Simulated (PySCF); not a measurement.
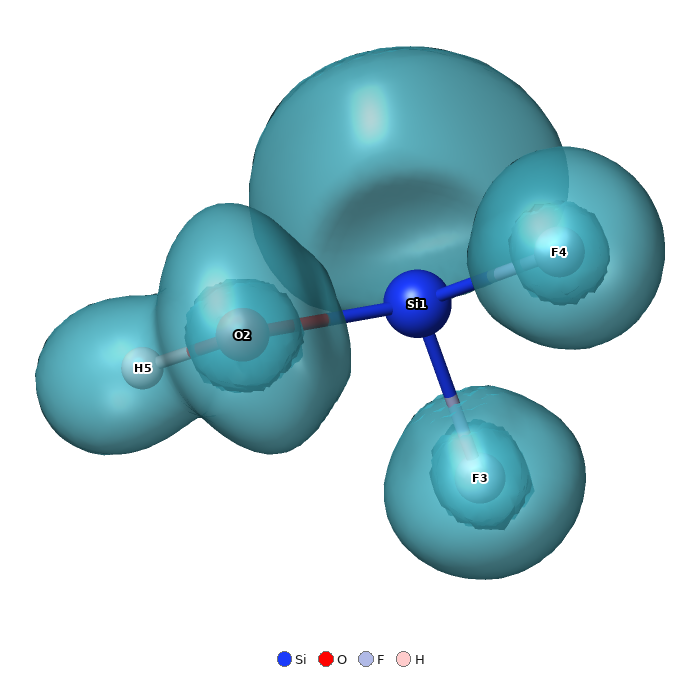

Figure 1: F2HOSi (SMILES O[Si](F)F) (doublet). Isosurface of the ELF at 0.75 (cyan), seen at an oblique angle. Core shells and regions of very low density are left out.

Geometry: PBE0-D3(BJ)/def2-SVP.

The calculation used UKS B3LYP, IGLO-III on F O Si, pcH-1 on H, non-relativistic, mean-field spin-orbit, GIAO in PySCF 2.14.0, density-fitted response routines.

```
atom    x (Å)    y (Å)    z (Å)
  Si  -0.4504   0.1227   0.3743
   O   1.1443   0.0202  -0.0182
   F  -1.3138  -0.9795  -0.4381
   F  -0.9308   1.5713  -0.1418
   H   1.6117  -0.7905   0.2072
```

**Describe the localisation domains.**

The ELF exceeds this value in one lobe on Si, pointing away from the bonds (non-bonding electrons), two regions wrapped around F (its lone pairs, merged into a ring or cap) and one joined region spread over several atoms (H, O), in which their bonds and any lone pairs are merged.

Values along some short contacts:
Si–F (1.61 Å): the ELF peaks at about 0.85 in the valence shell of F, 0.5 Å from its nucleus, and is about 0.50 at the midpoint. Si–O (1.65 Å): the ELF peaks at about 0.90 between the atoms; a shared but strongly polarised pair.

Time and hardware: the PySCF run behind this (5 atoms in its input) took 22 s (wall time) on one thread of Arm Neoverse N1, with a peak memory of 0.48 GiB. The host was shared with other jobs, which can slow a run.
